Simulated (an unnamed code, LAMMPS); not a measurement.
# Amorphous TiO2 at 3.05 g/cm^3 (84 atoms): geometry optimisation, part 4 of 4

Wanted: the relaxed structure of amorphous TiO2 at 3.05 g/cm^3 (84 atoms) and its electronic structure.

unnamed code; Kohn-Sham DFT, PBE, PAW (set soft_2), plane waves.

The cell: 28 Ti and 56 O. The quench rate of 50 K/ps is many orders above laboratory rates. The starting topology of bonds comes from the classical model. Only the Γ point is sampled in the main run, in a cell whose shortest periodic width is 11 Å.

So far. Step 4 (Relaxation): The relaxation changed the energy by -51.7 meV/atom, and atoms moved by 0.37 Å r.m.s., 1.1 Å at most. Step 7 (K-mesh 2×2×2): Forces differ from those of the single point at the relaxed geometry by 11 meV/Å r.m.s.; the energy by -0.25 meV/atom and the gap by -0.041 eV. It took 2.6 min and 12 cycles; the reference's time can't be set against it, since the two runs asked for unlike analyses.

## (8) Functional HSE06

HSE06 mixes in a quarter of exact exchange at short range, which counters self-interaction, at a higher cost.

This step: Kohn-Sham DFT, HSE06, PAW (set soft_2), plane waves (unnamed code).

File input.yaml:

```yaml
crystal:
  lattice:
    - [10.6745, 0.0, 0.0]
    - [0.0, 10.6745, 0.0]
    - [0.0, 0.0, 10.6745]
  atoms:
    [... the 84 atom lines of step 6 ...]
kpoints:
  mp_grid: { grid: [1, 1, 1] }
hamiltonian:
  xc: hse06
scf:
  occupations: { method: fermi_dirac, width: 0.025 }
output:
  forces: true
  stress: true
  populations: true
  dos:
    method: { smearing: { sigma: 0.08 } }
    de: 0.05
    projected: { site_lists: { O: [O], Ti: [Ti] } }
  eigenvalues: true
```

On the command line:

```sh
> dft run input.yaml --threads 4 --pin off --max-ram 8192MiB --backend cpu --events-out ev --progress --plain --runs-dir out
```

Numbers of over 12 decimals in the logs are rounded to 6 here.

Log:

```text
Warning: output.stress: scf.convergence.dr2_threshold = 1e-7 eV (the SCF's general default) is looser than the 1.6e-9 eV advised for a printed stress (1e-10 eV for each atom of the cell: 84, of which 16 are counted). What an SCF threshold leaves in a stress goes as its square root, and in the free energy as the threshold itself, and one threshold admits the most on a small cell: [...]
Warning: output.stress: scf.exx.energy_threshold = 1e-6 eV is looser than the 1.6e-7 eV advised for a stress under a hybrid functional (1e-8 eV for each atom of the cell: 84, of which 16 are counted). Every SCF of the exchange loop can meet its threshold on dr2 while the loop round them stops early: [...]
exact exchange: scf.exx.singularity resolves to wigner_seitz, which cuts the screened interaction at the faces of the exchange supercell's Wigner-Seitz cell, so that each pair interacts once, at the shortest of its separations (the periodic images that this leaves out come, [...]
[...]
Crystal: 84 atoms, lattice volume = 1216.305 Å³
Basis set: ecut = 420 eV, 23847 PW (Γ), exchange–correlation on 144×144×144 points (8 copies of the dense FFT grid, shifted against one another)
Bands: 420, of which v1, the nominal top of the filled ones, is band 336 counted from 1 (335 counted from 0)
Symmetry: 1 space group operations
[...]
k-points: 1
[...]
SCF iter   1: F=—  HF=-101875.935514 eV  |F-HF|=—  |Δ(HF+E_count)|=         —  Δρ=4.17e-3  dr2=1.86e-1  ethr=1.77e-3  ⟨swp⟩=6.0  Hψ=1738  notcnv=0
[...]
SCF iter   5: F=-101875.947543 eV  HF=-101875.947732 eV  |F-HF|=1.89e-4  |Δ(HF+E_count)|=   3.60e-3  Δρ=2.88e-4  dr2=7.23e-4  ethr=1.15e-7  ⟨swp⟩=5.0  Hψ=1988  notcnv=0  defer=1
SCF 1 stopped early in 5 iterations: F = -101875.947543 eV  dr2 = 7.23e-4
[...]
Exchange kernel: α = 0.2500, screened, ω = 0.2079 Å⁻¹, Wigner–Seitz truncation, v(0) = 935.6952 eV·Å³, q-mesh 1×1×1, nearest image of the exchange supercell L = 10.67 Å, pair-density grid 54×54×54, without the augmentation charges, whose exchange is taken in its separable form (sized by the pseudopotential files, [...]
Frozen-core exchange: fock
SCF iter   1: F=—  HF=-101854.467227 eV  |F-HF|=—  |Δ(HF+E_count)|=         —  Δρ=2.98e-2  dr2=1.56e1  ethr=1.08e-6  ⟨swp⟩=16.0  Hψ=2423  notcnv=0
[...]
SCF iter   7: F=—  HF=-101851.064708 eV  |F-HF|=—  |Δ(HF+E_count)|=   1.48e-3  Δρ=3.25e-4  dr2=1.12e-3  ethr=8.80e-7  ⟨swp⟩=2.0  Hψ=756  notcnv=0
SCF iter   8: F=-101851.064535 eV  HF=-101851.064587 eV  |F-HF|=5.12e-5  |Δ(HF+E_count)|=   1.21e-4  Δρ=7.68e-5  dr2=2.91e-4  ethr=1.43e-7  ⟨swp⟩=4.0  Hψ=943  notcnv=0
SCF 2 stopped early in 8 iterations: F = -101851.064535 eV  dr2 = 2.91e-4
  Residual-converged pass: ⟨swp⟩=4.0  Hψ=1299  notcnv=0  max |occ|·‖R‖ = 4.9e-6 eV (tolerance 6.7e-6 eV)  dr2=2.94e-4  dr2_onsite=6.57e-6  max |Δocc| = 0.0e0
hybrid outer 1: dexx = +7.181e-1 eV, tail = 1.71e-3 eV
[...]
Frozen-core exchange: fock
SCF iter   1: F=—  HF=-101851.054072 eV  |F-HF|=—  |Δ(HF+E_count)|=         —  Δρ=3.07e-4  dr2=1.38e-3  ethr=1.27e-6  ⟨swp⟩=10.0  Hψ=1304  notcnv=0
[...]
SCF iter  10: F=—  HF=-101851.053829 eV  |F-HF|=—  |Δ(HF+E_count)|=   2.62e-7  Δρ=2.00e-6  dr2=4.36e-8  ethr=5.42e-12 (applied; sched 1.58e-12)  ⟨swp⟩=9.0  Hψ=1460  notcnv=0
SCF iter  11: F=-101851.053829 eV  HF=-101851.053829 eV  |F-HF|=3.84e-9  |Δ(HF+E_count)|=   1.05e-8  Δρ=6.50e-7  dr2=9.30e-9  ethr=9.96e-12 (applied; sched 1.58e-12)  ⟨swp⟩=3.0  Hψ=778  notcnv=0
SCF 3 converged in 11 iterations: F = -101851.053829 eV  dr2 = 9.30e-9
[...]
hybrid outer 2: dexx = +9.537e-5 eV, tail = 3.63e-7 eV, Δε = 9.69e-3 eV (about 1.57e-4 eV left of the loop's levels), ΔF = 6.14e-2 eV/Å (tail 4.42e-3)
[...]
Frozen-core exchange: fock
SCF iter   1: F=—  HF=-101851.053833 eV  |F-HF|=—  |Δ(HF+E_count)|=         —  Δρ=3.13e-6  dr2=1.46e-7  ethr=2.70e-10  ⟨swp⟩=16.0  Hψ=1713  notcnv=0
[...]
SCF iter   4: F=-101851.053833 eV  HF=-101851.053833 eV  |F-HF|=1.46e-10  |Δ(HF+E_count)|=   2.40e-9  Δρ=1.67e-7  dr2=6.05e-10  ethr=5.47e-12 (applied; sched 1.21e-12)  ⟨swp⟩=6.0  Hψ=794  notcnv=0  defer=3
SCF 4 converged in 4 iterations: F = -101851.053833 eV  dr2 = 6.05e-10
[...]
hybrid SCF converged: 3 outer / 23 inner (+5 warm-up), last move |dexx| = 5.08e-8 eV, tail = 1.41e-9 eV
Stability not checked: this state was not tested for a lower state beside it, because the functional holds exact exchange (a hybrid, or Hartree-Fock), whose exchange loop this test does not read (fock_operator; see scf.lower_state_search)
Free energy (F): -101851.053833 eV
Frozen-core exchange: fock
[...]
Internal energy: -101851.053833 eV  (E = F + TS)
E sigma→0 (E₀):  -101851.053833 eV
Fermi energy:    5.403857 eV
[...]
Σ components = -101851.053833   (vs F -101851.053833, Δ=0.00e0)
--- Forces (eV/Å), atoms counted from 1 ---
  atom   1  Ti    -0.03036103     0.05563275    -0.22395477
  atom   2  Ti    -0.24016956    -0.08364444     0.01988601
  atom   3  Ti    -0.09212554    -0.09710940     0.10777989
  atom   4  Ti    -0.11526438     0.02255554    -0.35097000
[...]
atom  84  O     -0.03863152     0.48967399     0.45802031
  max |Σ_I F_I| component: 6.18e-5 eV/Å
--- Stress (GPa, compression-positive) ---
       -5.779370      -0.563049       0.302809
       -0.563049      -4.890416      -0.914609
        0.302809      -0.914609      -6.360830
  P = ⅓ Tr σ = -5.6769 GPa (-56.769 kbar)
--- Band table (eV) ---
[...]
--- Löwdin populations: 84 sites ---
  site symbol       q [e]
     0     Ti     10.4765
     1     Ti     10.4754
     2     Ti     10.4689
[...]
83      O      6.6324
  spilling = 0.004139 (of n_electrons = 672.000000)
```

Wall time 6.1 min (4 threads of AMD EPYC 7B13 (Zen 3), shared host); peak memory 4.3 GiB.

The program notes that the exchange threshold is loose for the stress and the SCF threshold is loose for the stress.

Geometry and reference: those of the single point at the relaxed geometry.

Forces differ from those of the single point at the relaxed geometry by 190 meV/Å r.m.s.; the pressure by -5.3 GPa and the gap by +1.6 eV. It took 6.1 min and 28 cycles; the reference's time can't be set against it, since the two runs asked for unlike analyses.

Numbers from this run:

| Quantity | Value |
| --- | --- |
| free energy | -101851.0538 eV |
| free energy per atom | -1212.5125 eV/atom |
| SCF cycles | 28 |
| pressure | -5.677 GPa |
| r.m.s. force component | 0.1896 eV/Å |
| longest force | 0.6716 eV/Å |
| Fermi energy | 5.404 eV |
| gap (highest filled to lowest empty level) | 4.475 eV |
| spilling of the projection | 0.004139 |

Length of the force by element and coordination:

```csv
element,coordination,atoms,mean length of the force (eV/Å),spread,least,most
O,all,56,0.323,0.125,0.116,0.672
O,2,39,0.347,0.129,0.119,0.672
O,3,16,0.267,0.0962,0.116,0.472
O,4,1,0.267,0,0.267,0.267
Ti,all,28,0.265,0.118,0.0951,0.596
Ti,4,13,0.201,0.0816,0.0951,0.377
Ti,5,12,0.313,0.106,0.199,0.596
Ti,6,3,0.347,0.154,0.146,0.521
```

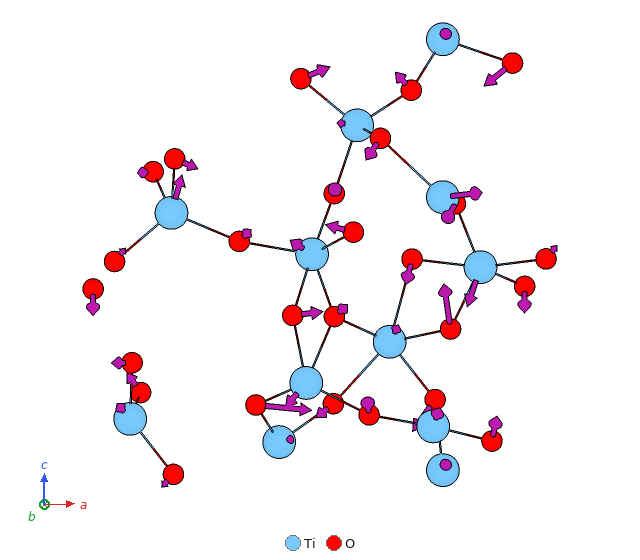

Forces as arrows; the longest in the cell is 0.672 eV/Å. Drawn is a slice 5 Å thick, seen along the normal of the ac plane. Bonds to atoms that aren't drawn are left out.

Löwdin charges by element and coordination (they lack the spilled electrons, 0.033 e an atom on average):

```csv
element,coordination,atoms,mean charge (e),spread,least,most
O,all,56,-0.709,0.0441,-0.825,-0.632
O,2,39,-0.688,0.0289,-0.758,-0.632
O,3,16,-0.751,0.033,-0.792,-0.680
O,4,1,-0.825,0,-0.825,-0.825
Ti,all,28,1.52,0.0182,1.49,1.55
Ti,4,13,1.52,0.0138,1.49,1.55
Ti,5,12,1.51,0.0214,1.49,1.55
Ti,6,3,1.52,0.0184,1.50,1.54
```

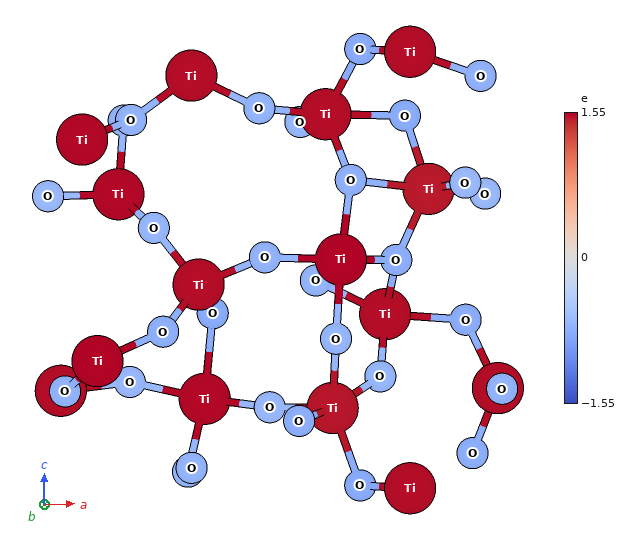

Atoms coloured by Löwdin charge. Drawn is a slice 5 Å thick, seen along the normal of the ac plane. Bonds to atoms that aren't drawn are left out.

Density of states as counts of states in windows of 1 eV (from the Fermi level), total and the larger projections:

```csv
from (eV),to (eV),total,O p,Ti d
-14,-8,0.0,0.0,0.0
-8,-7,2.0,1.4,0.4
-7,-6,37.7,26.8,8.9
-6,-5,107.7,78.7,24.4
-5,-4,63.8,52.0,9.9
-4,-3,76.4,67.3,7.2
-3,-2,48.3,45.3,2.2
-2,2,0.0,0.0,0.0
2,3,47.6,3.0,42.7
3,4,70.2,8.9,56.8
```

Between -26 and -14 eV lie 112 more states.

The stored curve holds about 448 of the 672 electrons; the rest, give or take the few that broadening carries across the Fermi level, lie in deeper levels below its range.

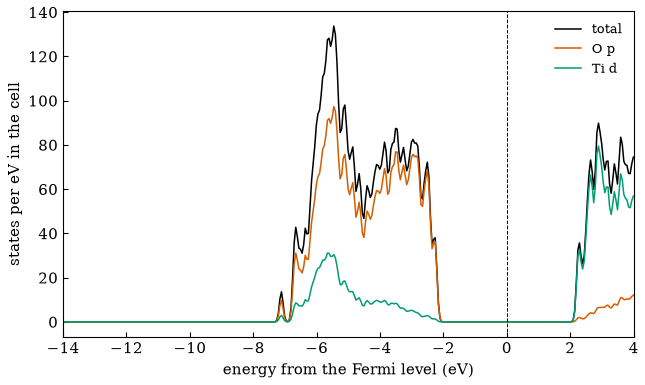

Total and projected density of states, with the broadening of the input.

The levels nearest the highest filled one (over half full), pooled over k-points and spins:

```csv
level less the highest filled one (eV),occupation
-0.240,2
-0.203,2
-0.159,2
-0.0607,2
-0.0393,2
0,2
4.48,0
4.50,0
4.55,0
4.64,0
4.73,0
4.75,0
```

## (9) Functional r2SCAN (500 eV)

The meta-GGA r2SCAN uses the kinetic energy density as well as the density and its gradient. Besides, the cutoff goes from 420 to 500 eV.

This step: Kohn-Sham DFT, r2SCAN, PAW (set soft_2), plane waves (unnamed code).

Changes to input.yaml since step 8:

```diff
@@ -10,3 +10,3 @@
 hamiltonian:
-  xc: hse06
+  xc: r2scan
 scf:
```

Log:

```text
[...]
Crystal: 84 atoms, lattice volume = 1216.305 Å³
Basis set: ecut = 500 eV, 31031 PW (Γ), exchange–correlation on 320×320×320 points (64 copies of the dense FFT grid, shifted against one another)
Bands: 420, of which v1, the nominal top of the filled ones, is band 336 counted from 1 (335 counted from 0)
Symmetry: 1 space group operations
[...]
k-points: 1
[...]
SCF iter   1: F=—  HF=-102082.905127 eV  |F-HF|=—  |Δ(HF+E_count)|=         —  Δρ=2.31e-2  dr2=7.78e0  dr2_τ=5.25e0  ethr=1.77e-3  ⟨swp⟩=5.0  Hψ=1558  notcnv=0  defer=36
[...]
SCF iter  12: F=—  HF=-102082.912734 eV  |F-HF|=—  |Δ(HF+E_count)|=   1.67e-7  Δρ=3.50e-6  dr2=1.77e-7  dr2_τ=1.65e-8  ethr=6.82e-11  ⟨swp⟩=2.0  Hψ=540  notcnv=0  defer=78
SCF iter  13: F=-102082.912734 eV  HF=-102082.912734 eV  |F-HF|=1.26e-8  |Δ(HF+E_count)|=   5.81e-8  Δρ=1.62e-6  dr2=3.97e-8  dr2_τ=3.76e-9  ethr=1.49e-11  ⟨swp⟩=10.0  Hψ=1790  notcnv=0
SCF 1 converged in 13 iterations: F = -102082.912734 eV  dr2 = 3.97e-8
[...]
SCF converged after 13 iterations
Free energy (F): -102082.912734 eV
[...]
Internal energy: -102082.912734 eV  (E = F + TS)
E sigma→0 (E₀):  -102082.912734 eV
Fermi energy:    5.448305 eV
[...]
Σ components = -102082.912734   (vs F -102082.912734, Δ=0.00e0)
--- Forces (eV/Å), atoms counted from 1 ---
  atom   1  Ti    -0.00973105    -0.01315915    -0.08375458
  atom   2  Ti    -0.05716396    -0.03064423     0.00313594
  atom   3  Ti    -0.02972251    -0.02139191     0.03801047
  atom   4  Ti    -0.02399291     0.00237057    -0.05809218
[...]
atom  84  O     -0.02496088     0.16002788     0.14100203
  max |Σ_I F_I| component: 1.12e-4 eV/Å
--- Stress (GPa, compression-positive) ---
       -3.929039      -0.574963       0.242291
       -0.574964      -3.243070      -0.832037
        0.242290      -0.832037      -4.508599
  P = ⅓ Tr σ = -3.8936 GPa (-38.936 kbar)
--- Band table (eV) ---
[...]
--- Löwdin populations: 84 sites ---
  site symbol       q [e]
     0     Ti     10.5670
     1     Ti     10.5663
     2     Ti     10.5602
[...]
83      O      6.5973
  spilling = 0.003648 (of n_electrons = 672.000000)
```

The job ended after 42 s (4 threads; peak memory 3.5 GiB; 2.6 min of CPU time).

Geometry and reference: those of the single point at the relaxed geometry.

Forces differ from those of the single point at the relaxed geometry by 67 meV/Å r.m.s.; the pressure by -3.5 GPa and the gap by +0.37 eV. It took 42 s and 13 cycles; the reference's time can't be set against it, since the two runs asked for unlike analyses.

## (10) Functional PBEsol

PBEsol restores the gradient expansion of exchange for slowly varying densities and usually gives shorter bonds in solids than PBE.

This step: Kohn-Sham DFT, PBEsol, PAW (set soft_2), plane waves (unnamed code).

Changes to input.yaml since step 9:

```diff
@@ -10,3 +10,3 @@
 hamiltonian:
-  xc: r2scan
+  xc: pbesol
 scf:
```

Log:

```text
[...]
Crystal: 84 atoms, lattice volume = 1216.305 Å³
Basis set: ecut = 420 eV, 23847 PW (Γ), exchange–correlation on 144×144×144 points (8 copies of the dense FFT grid, shifted against one another)
Bands: 420, of which v1, the nominal top of the filled ones, is band 336 counted from 1 (335 counted from 0)
Symmetry: 1 space group operations
[...]
k-points: 1
[...]
SCF iter   1: F=—  HF=-100782.814420 eV  |F-HF|=—  |Δ(HF+E_count)|=         —  Δρ=1.51e-2  dr2=2.46e0  ethr=1.77e-3  ⟨swp⟩=5.0  Hψ=1559  notcnv=0  defer=36
[...]
SCF iter  12: F=—  HF=-100782.336563 eV  |F-HF|=—  |Δ(HF+E_count)|=   8.04e-7  Δρ=6.11e-6  dr2=5.78e-7  ethr=2.16e-10  ⟨swp⟩=2.0  Hψ=528  notcnv=0  defer=78
SCF iter  13: F=-100782.336564 eV  HF=-100782.336564 eV  |F-HF|=7.10e-8  |Δ(HF+E_count)|=   1.36e-7  Δρ=1.88e-6  dr2=5.99e-8  ethr=1.49e-11  ⟨swp⟩=9.0  Hψ=2023  notcnv=0
SCF 1 converged in 13 iterations: F = -100782.336564 eV  dr2 = 5.99e-8
[...]
SCF converged after 13 iterations
Free energy (F): -100782.336564 eV
[...]
Internal energy: -100782.336564 eV  (E = F + TS)
E sigma→0 (E₀):  -100782.336564 eV
Fermi energy:    5.521348 eV
[...]
Σ components = -100782.336564   (vs F -100782.336564, Δ=0.00e0)
--- Forces (eV/Å), atoms counted from 1 ---
  atom   1  Ti     0.01720029     0.00094301    -0.14442649
  atom   2  Ti    -0.06788670     0.00249702    -0.02269487
  atom   3  Ti    -0.08127401    -0.06331240     0.04405185
  atom   4  Ti    -0.08046138    -0.02009140    -0.13416731
[...]
atom  84  O     -0.04562176     0.24159663     0.15051954
  max |Σ_I F_I| component: 8.37e-5 eV/Å
--- Stress (GPa, compression-positive) ---
       -4.572837      -0.544321       0.216939
       -0.544321      -3.900584      -0.826251
        0.216939      -0.826251      -5.180904
  P = ⅓ Tr σ = -4.5514 GPa (-45.514 kbar)
--- Band table (eV) ---
[...]
--- Löwdin populations: 84 sites ---
  site symbol       q [e]
     0     Ti     10.6752
     1     Ti     10.6773
     2     Ti     10.6689
[...]
83      O      6.5436
  spilling = 0.003667 (of n_electrons = 672.000000)
```

Run time: 20 s. Hardware: 4 threads; peak memory 1.7 GiB; 72 s of CPU time.

Geometry and reference: those of the single point at the relaxed geometry.

Forces differ from those of the single point at the relaxed geometry by 84 meV/Å r.m.s.; the pressure by -4.1 GPa and the gap by -0.023 eV.

## (11) What each setting buys

Differences are against the single point at the relaxed geometry (Kohn-Sham DFT, PBE, PAW (set soft_2), plane waves), whose r.m.s. force component is 0.00464 eV/Å. Energies are set beside the reference only for runs with its functional, potentials and electron count. Times are for 4 threads of AMD EPYC 7B13 (Zen 3), shared host. The reference's time includes grids, which some other runs skip.

```csv
run,"Δ force, r.m.s. (meV/Å)",Δ energy (meV/atom),Δ pressure (GPa),Δ gap (eV),cycles,time,host memory (GiB)
reference,-,-,-,-,12,18 s,1.7
k-mesh 2×2×2,11.0,-0.248,-0.0136,-0.0413,12,2.6 min,6.5
functional HSE06,190,-,-5.27,1.56,28,6.1 min,4.3
functional r2SCAN (500 eV),66.6,-,-3.49,0.366,13,42 s,3.5
functional PBEsol,84.0,-,-4.15,-0.0226,13,20 s,1.7
```

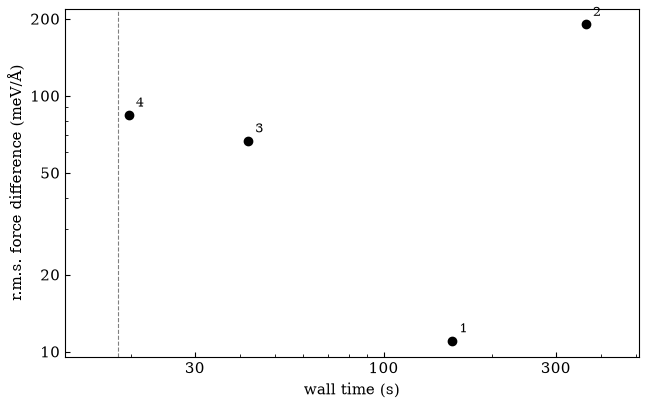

Force difference from the reference against wall time; the dashed line marks the reference's time. Points: 1 k-mesh 2×2×2; 2 functional HSE06; 3 functional r2SCAN (500 eV); 4 functional PBEsol.

## (12) Outcome

```yaml
energy_change_in_the_relaxation: -51.68 meV/atom
r_m_s_displacement: 0.371 Å
largest_displacement: 1.09 Å
free_energy_per_atom: -1212.8070 eV/atom
pressure: -0.4027 GPa
r_m_s_force_component: 0.00464 eV/Å
spacing_of_highest_filled_and_lowest_empty_level: 2.92 eV
wall_time_of_the_7_dft_runs: 13 min
```

Relaxation lowers the energy by 51.7 meV/atom and moves atoms by 0.37 Å r.m.s.; the r.m.s. force component goes from 0.66 to 0.0046 eV/Å. By the final cutoffs 1 of 121 bonded pairs parted and 10 joined. From the first step to the last the energy fell by 4.341 eV, and the largest move was 1.09 Å (O38). The O-Ti bonds go from 1.847 Å (spread 0.149) to 1.908 Å (spread 0.151), and their number from 121 to 130. Counting bonds as in the table, 70 % of O atoms have 2 and 46 % of Ti atoms have 4 bonded neighbours. The highest filled and lowest empty levels differ by 2.92 eV (at Γ alone); a semilocal functional tends to put such gaps too low. In a disordered cell it changes from sample to sample, and tail or defect levels can set it.

Among the changes of functional, dispersion, potentials or spin set against this reference, functional HSE06 moves the forces most, by 190 meV/Å r.m.s. The gap changes by +1.56 eV with HSE06.

What to keep in mind: The network of bonds at the start is that of the classical potential that made the cell; in DFT 1 of its 121 bonded pairs passed out of the cutoffs and 10 came within them.

[Logs are printed without paths, hosts, clocks, repeated set-up lines and the standing remarks that a program may print on its own settings, such as how far it seeks lower states.]

[Hosts, paths, dates, database ids (printed as entryN), source tags and the programs' standing remarks are cut or masked in the printed files.]
